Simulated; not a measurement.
The compound is TiI2 (1T sheet).

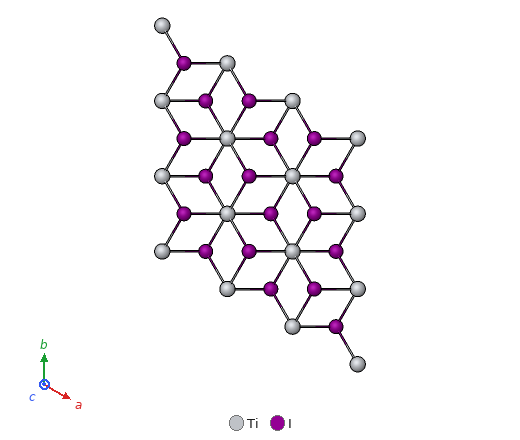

The structure (titanium light grey, iodine purple). 3×3×1 cells are drawn. Some periodic images of atoms are drawn too.

The cell holds 3 atoms: 1 Ti and 2 I. Its edges and angles: a = 3.842 Å, b = 3.842 Å, c = 30.583 Å, α = 90.0°, β = 90.0°, γ = 120.0°. Vacuum lies along c.

```
Ti I
1.0
     0.00000    2.71688    2.71688
     2.71688   -2.71688    0.00000
    17.65698   17.65698  -17.65698
Ti I
1 2
Direct
  0.00000 0.00000 0.31703
  0.33333 0.66667 0.37474
  0.66667 0.33333 0.25933
```

The structure was relaxed with PBE. The structure was generated from a model, not taken from a measurement. The runs that relaxed it are not among those shown. The program's search for lower electronic states was switched off, so nothing shows that the state found is the lowest. Spin-orbit coupling is left out unless a run names it. PAW set soft_2, made with PBE.

A constrained-RPA run (non-magnetic PBE; Ti t2g, bands v1 to c2, 6×6×1 mesh, medium accuracy) builds 3 functions on bands 1.8 eV wide, with 2.0 electrons in the window. The bare on-site interaction is 13.3 eV and the bare J 0.45 eV.

Question: Estimate U, U′ and J.

On the Ti t2g shell, U = 3.57 eV (27 % of the bare value), U′ = 2.87 eV, J = 0.33 eV.

The parent state is non-magnetic and the interaction static (zero frequency); U depends on the window and the orbitals, so it belongs to this model alone.

The run (SCF and constrained RPA, PBE, TiI2, 3 atoms, k-mesh 6×6×1, cutoff 420 eV, screening k-mesh 6×6×1) took 4.4 min on 4 threads of Arm Neoverse V2, shared host.

[Paths, hosts, dates, memory and timing lines, banners, echoed tables and standing remarks are left out of the program output.]

[Logs are printed without paths, hosts, clocks, repeated set-up lines and the standing remarks that a program may print on its own settings, such as how far it seeks lower states.]

[Runs of the session that timed out or met a known fault of the program may be left out.]

[Hosts, paths, dates, database ids (printed as entryN), source tags and the programs' standing remarks are cut or masked in the printed files.]
